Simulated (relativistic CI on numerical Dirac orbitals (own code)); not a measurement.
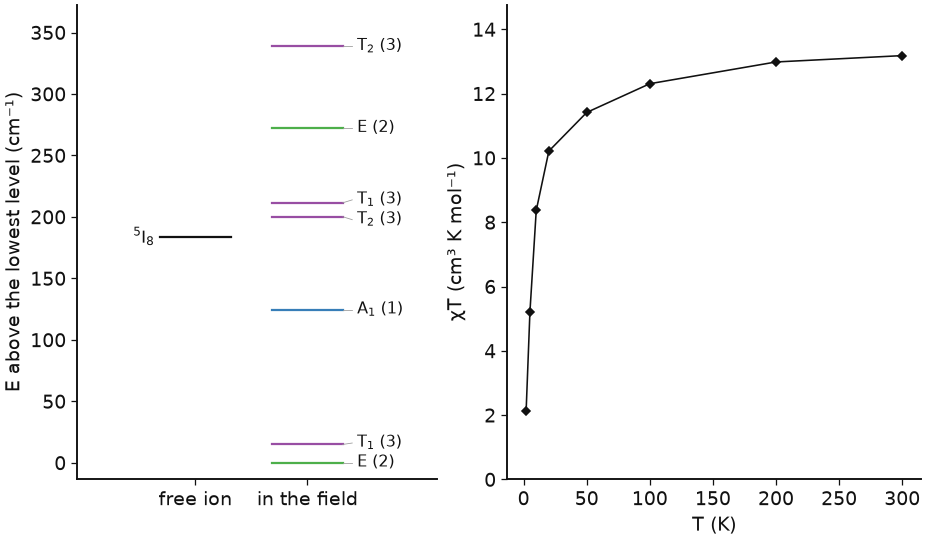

Levels and susceptibility of an f-shell ion of charge +2 in a field of Oh symmetry with B40 = 1,070, B60 = 460 cm⁻¹ (Wybourne parameters). Labels give the double-group representation and, in brackets, the degeneracy; the lowest 7 of 421 levels are drawn. Method of calculation: relativistic CI on Dirac orbitals, KLI exchange-only orbitals, Breit term, model QED, valence Slater integrals scaled by 0.8 (in-house radial CI code). One open-shell configuration in a parametric field without covalency; powder susceptibility by Van Vleck's formula.

Q: Which ion is it? Describe its ground state.

A: Cf²⁺, 5f¹⁰. The free ion's lowest level is ⁵I₈. The ground level is E, a doublet, with total spin S = 1.80 and J = 8.00 (from expectation values). The next level lies at 15 cm⁻¹ (T₁). The field lowers the ground state by 183 cm⁻¹ against the free ion. χT is 2.14 cm³ K mol⁻¹ at 2 K, 11.4 at 50 K and 13.2 at 300 K, an effective moment of 10.27 μB at room temperature.

Caveat: the configuration is the one typed, which at low charge need not be the free ion's ground configuration.
